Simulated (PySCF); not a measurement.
## Run report: HfH2, frequency calculation

- system: HfH2
- method: UKS-based PBE0, Hf def2-TZVP with ECP60, H def2-TZVP; non-relativistic Hamiltonian with a scalar-relativistic core potential; density fitting (PySCF 2.14.0)

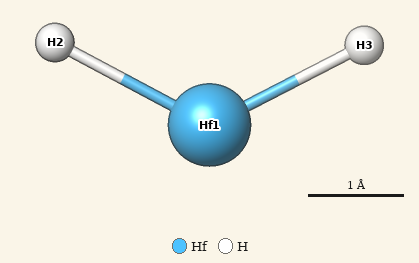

The input geometry (ball-and-stick view, seen on its broad side; atoms are numbered from 1 in the order of the input). Sticks mark near contacts. Bond lengths as drawn: H–Hf 1.85 Å.

Input
```python
from pyscf import gto, scf, dft
mol = gto.M(atom='''
Hf     0.002170     0.009252     0.000000
H     -0.193725    -0.825975     1.633972
H     -0.193725    -0.825975    -1.633972''',
    basis={'Hf': 'def2-TZVP', 'H': 'def2-TZVP'},
    ecp={'Hf': 'def2-TZVP'},
    charge=0, spin=0)
mf = dft.UKS(mol, xc='PBE0')
mf.grids.atom_grid = (75, 302)
aux = {'Hf': 'def2-universal-JKFIT', 'H': 'def2-universal-JKFIT'}
mf = mf.density_fit(auxbasis=aux)
mf.conv_tol = 1e-09
mf.diis_space = 10
mf.max_cycle = 60
mf.verbose = 4
mf.kernel()
```

The script is an equivalent of the set-up of the self-consistent field. The run itself was carried out by a driver, which started from the orbitals of the step before it where there was one and computed the further properties.

Run on 2 threads of Arm Neoverse N1, 98 GiB of memory available, shared host.

Run as:
```bash
OMP_NUM_THREADS=2 python axn.py task.json out
```

The program's output
```
init E= -49.0556811104735
  alpha nocc = 7  HOMO = -0.190680741421391  LUMO = -0.0663723834899725
  beta  nocc = 7  HOMO = -0.190731573952309  LUMO = -0.0663723834899725
  HOMO = -0.190680741421  LUMO = -0.06637238349  gap/eV = 3.38260
cycle= 1 E= -49.0556811104842  delta_E= -1.06e-11  |g|= 9.39e-07  |ddm|= 6.21e-06
  alpha nocc = 7  HOMO = -0.190680842265453  LUMO = -0.0663724944073647
  beta  nocc = 7  HOMO = -0.190731559980851  LUMO = -0.0663724944073647
  HOMO = -0.190680842265  LUMO = -0.0663724944074  gap/eV = 3.38260
Extra cycle  E= -49.0556811104945  delta_E= -1.04e-11  |g|= 9.14e-07  |ddm|= 6.07e-06
converged SCF energy = -49.0556811104945  <S^2> = 0.7090753  2S+1 = 1.9586478
```

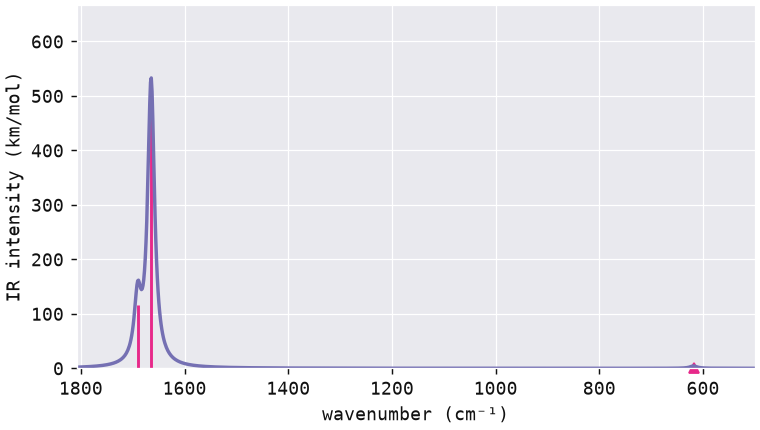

Harmonic infrared spectrum, unscaled: sticks (degenerate modes added up, dark ones marked on the axis) with a Lorentzian envelope of 16 cm⁻¹ full width, scaled to the tallest stick. 3 modes from 618 to 1690 cm⁻¹, none imaginary. The strongest line is at 1665 cm⁻¹ (533 km/mol). All modes, in cm⁻¹ (km/mol): 618 (4.5), 1665 (533), 1690 (117).

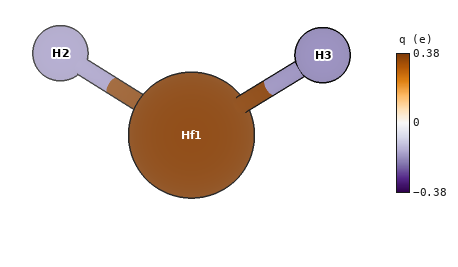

Mulliken charges, as the colour of each atom (ball-and-stick view, seen at a tilt; atoms are numbered from 1 in the order of the input). By element: Hf +0.36 and H −0.18 e.

Summary

- outcome: converged
- total energy: −49.055681 hartree
- ⟨S²⟩: 0.709
- HOMO: −5.19 eV
- LUMO: −1.81 eV
- zero-point energy: 0.009052 hartree
- dipole moment: 1.46 D
- wavenumbers, lowest and highest: 618 and 1690 cm⁻¹
- wall time: 20 s (CPU time 33 s)
- peak memory: 0.64 GiB

Checks after the run noted: the SCF density has lower symmetry than the nuclear frame; spin contamination. ⟨S²⟩ is 0.71 against 0.00 for a pure state: the solution is spin-contaminated.
